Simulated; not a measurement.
## ZrS₂: a failed or faulty run and its cure

System: ZrS₂ (slab, 6 atoms in the cell).
Method of run 1: DFT, PBE, dispersion d3bj, plane waves, PAW, PAW set soft_1, Ueff = 4 eV on Zr f.

Text and figures count atoms from 1; the logs count them from 0 in places.

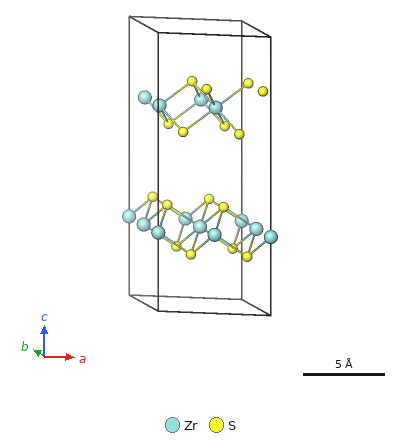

Figure 1. The input geometry (ball-and-stick view of the 2 × 2 repeat of the cell, with the vacuum cut short, seen slightly off an axis). Near neighbours in the crystal (not all of them lie inside the picture): Zr has 6 S at 2.56 Å; S has 3 Zr at 2.56 Å.

## Input file, run 1
```yaml
crystal:
  lattice:
    - [3.6492443529, 0.0, 0.0]
    - [-1.8246221765, 3.1603383142, 0.0]
    - [0.0, 0.0, 23.334616013]
  atoms:
    - { symbol: Zr, position: [0.0, 0.0, 0.2553568484] }
    - { symbol: S, position: [0.3333333333, 0.6666666667, 0.3178671551] }
    - { symbol: S, position: [0.6666666667, 0.3333333333, 0.1928465417] }
    - { symbol: Zr, position: [1.2222222222, 0.7777777778, 0.5835091523] }
    - { symbol: S, position: [0.8888888889, 0.1111111111, 0.646019459] }
    - { symbol: S, position: [0.5555555556, 0.4444444444, 0.5209988457] }
basis:
  ecutwfc: 420
kpoints:
  mp_grid: { grid: [9, 9, 1] }
hamiltonian:
  xc: pbe
  pseudopotentials: { kind: paw, paw: { folder: soft_1 } }
  dispersion: d3bj
  hubbard: { sites: [{ species: Zr, l: f, u_eff: 4.0 }] }
scf:
  occupations: { method: gaussian, width: 0.05 }
  max_iter: 60
output:
  forces: true
  eigenvalues: true
efield:
  axis: 3
  dipole_correction: true
  ramp_width: 0.04
```

Launched with:
```bash
dft run input.yaml --threads 1 --pin off --max-ram 3072MiB --backend cpu --events-out ev --progress --plain --runs-dir out
```

Hardware: 1 thread of Arm Neoverse V2, 24 GiB of memory available, shared host.

## Output (run 1)
```
Error: inconsistent input (hamiltonian.hubbard.sites[].l, hamiltonian.hubbard.sites[].shell): the file of Zr doesn't list 4f, and it can't be added: PBE doesn't bind the shell 4f of the free atom, whose level lies at +1.03 eV. Type an atom or ion with it (hamiltonian.pseudopotentials.projection_atoms), take another file or name another shell
```

Question: What should be changed in this input?

Answer: The input was spoiled on purpose: a U on a shell that isn't there (`hamiltonian.hubbard`). The program refused the input: “inconsistent input (hamiltonian.hubbard.sites[].l, hamiltonian.hubbard.sites[].shell): the file of Zr doesn't list 4f, and it can't be added: PBE doesn't bind the shell 4f of the free atom, whose level lies at +1.03 eV …”

A run of the same system that converges differs from this input as follows (lines with − go, lines with + come):
```diff
-  hubbard: { sites: [{ species: Zr, l: f, u_eff: 4.0 }] }
-  max_iter: 60
```

## Output, shortened to warnings, some set-up lines, iterations and results (run 2)
```
Basis set: ecut = 420 eV, 5189 PW (Γ), exchange–correlation on 50×50×320 points (8 copies of the dense FFT grid, shifted against one another)
Symmetry: 2 space group operations
k-points: 25 of 81 (time reversal used)
Initial density: superposition of atomic densities (neutral atoms: chi_scale 0, normalization atom)
[...]
SCF iter   1: F=—  HF=-11988.562115 eV  |F-HF|=—  |Δ(HF+E_count)|=         —  Δρ=3.63e-2  dr2=5.70e0  ethr=3.10e-3  p=0.000 e·Å  D=3.33e-8 V/Å  ΔV_dip=-0.00 eV  …
SCF iter   2: F=—  HF=-11987.005356 eV  |F-HF|=—  |Δ(HF+E_count)|=    1.56e0  Δρ=1.40e-2  dr2=7.68e-1  ethr=3.10e-3  p=0.000 e·Å  D=5.54e-6 V/Å  ΔV_dip=-0.00 eV  …
SCF iter   3: F=—  HF=-11986.894806 eV  |F-HF|=—  |Δ(HF+E_count)|=   1.11e-1  Δρ=6.88e-3  dr2=1.21e-1  ethr=1.60e-3  p=-0.000 e·Å  D=-4.41e-5 V/Å  ΔV_dip=0.00 eV  …
SCF iter   4: F=—  HF=-11986.891538 eV  |F-HF|=—  |Δ(HF+E_count)|=   3.27e-3  Δρ=2.02e-3  dr2=1.31e-2  ethr=2.52e-4  p=0.000 e·Å  D=3.76e-5 V/Å  ΔV_dip=-0.00 eV  …
SCF iter   5: F=—  HF=-11986.892965 eV  |F-HF|=—  |Δ(HF+E_count)|=   1.43e-3  Δρ=3.80e-4  dr2=8.41e-4  ethr=2.73e-5  p=-0.000 e·Å  D=-6.47e-5 V/Å  ΔV_dip=0.00 eV  …
SCF iter   6: F=—  HF=-11986.893130 eV  |F-HF|=—  |Δ(HF+E_count)|=   1.65e-4  Δρ=2.62e-4  dr2=1.36e-3  ethr=1.75e-6  p=0.000 e·Å  D=2.84e-4 V/Å  ΔV_dip=-0.01 eV  …
SCF iter   7: F=—  HF=-11986.892992 eV  |F-HF|=—  |Δ(HF+E_count)|=   1.37e-4  Δρ=8.80e-5  dr2=6.26e-5  ethr=1.75e-6  p=0.000 e·Å  D=1.25e-5 V/Å  ΔV_dip=-0.00 eV  …
SCF iter   8: F=—  HF=-11986.893027 eV  |F-HF|=—  |Δ(HF+E_count)|=   3.47e-5  Δρ=1.40e-5  dr2=1.14e-6  ethr=1.30e-7  p=0.000 e·Å  D=4.03e-5 V/Å  ΔV_dip=-0.00 eV  …
SCF iter   9: F=—  HF=-11986.893027 eV  |F-HF|=—  |Δ(HF+E_count)|=   8.97e-8  Δρ=4.42e-6  dr2=1.48e-7  ethr=2.37e-9  p=0.000 e·Å  D=2.56e-5 V/Å  ΔV_dip=-0.00 eV  …
SCF iter  10: F=-11986.893027 eV  HF=-11986.893027 eV  |F-HF|=6.10e-8  |Δ(HF+E_count)|=   1.39e-8  Δρ=2.23e-6  dr2=5.18e-8  ethr=2.08e-10  p=0.000 e·Å  D=4.95e-5 V/Å  …
SCF 1 converged in 10 iterations: F = -11986.893027 eV  dr2 = 5.18e-8
SCF converged after 10 iterations
Free energy (F): -11986.893027 eV
Harris-Foulkes:  -11986.893027 eV  (|F-HF|=6.10e-8)
Internal energy: -11986.893027 eV  (E = F + TS)
E sigma→0 (E₀):  -11986.893027 eV
Fermi energy:    0.904239 eV
Dipole field:    D = -0.000091 V/Å  (p = -0.000136 e·Å, saw-weighted, corrected)
Work function:   Φ+ = 5.8459 eV   Φ− = 5.8438 eV
Levels:          The Fermi level and band energies are counted from a zero that moves with the ramp; work functions are not
--- Per-component energies (eV) ---
  E_band       = -646.364666
  E_kinetic    = 1053.555268
  E_local      = -15570.506034  (includes V_loc(G=0)·N_el)
  E_nonlocal   = 283.091583
  E_hartree    = 7255.553251
  E_xc         = -666.361943
  E_vxc        = -697.814464  (∫ρ·V_xc dr)
  E_paw        = -8360.719051  (= ΣΔE_a)
  E_vpaw       = -225.803159  (= ΣTr[D̂ρ^β])
  E_aug_tail   = -0.000048  (compensation charges beyond the density's cutoff)
  E_efield     = 0.000000  (sawtooth field / dipole correction)
  E_vefield    = 0.000000  (∫n·V_field dr)
  E_ewald      = 4020.057404
  E_disp       = -1.563457  (pairwise vdW)
  E_smearing   = -0.000000  (= −TS)
  E_closure    = -0.000000  (closes the sum)
  Σ components = -11986.893027   (vs F -11986.893027, Δ=0.00e0)
--- Forces (eV/Å), atoms counted from 1 ---
  atom   1  Zr     0.00005503    -0.00003177     0.02132747
  atom   2  S      0.00033332    -0.00019244     0.03413513
  atom   3  S     -0.00008413     0.00004857     0.00630313
  atom   4  Zr    -0.00000287     0.00000166    -0.02154556
  atom   5  S      0.00005823    -0.00003362    -0.00610996
  atom   6  S     -0.00035986     0.00020776    -0.03399159
  max |Σ_I F_I| component: 1.19e-4 eV/Å
```

## The two runs side by side

| quantity | run 1 | run 2 |
| --- | --- | --- |
| outcome | refused | converged |
| free energy per atom (eV) | – | −1997.8155 |
| gap on the mesh (eV) | – | 1.12 |
| work function (eV) | – | 5.85 |
| largest force (eV/Å) | – | 0.034 |
| SCF iterations | – | 10 |
| irreducible k-points | – | 25 |
| plane waves at Γ | – | 5189 |
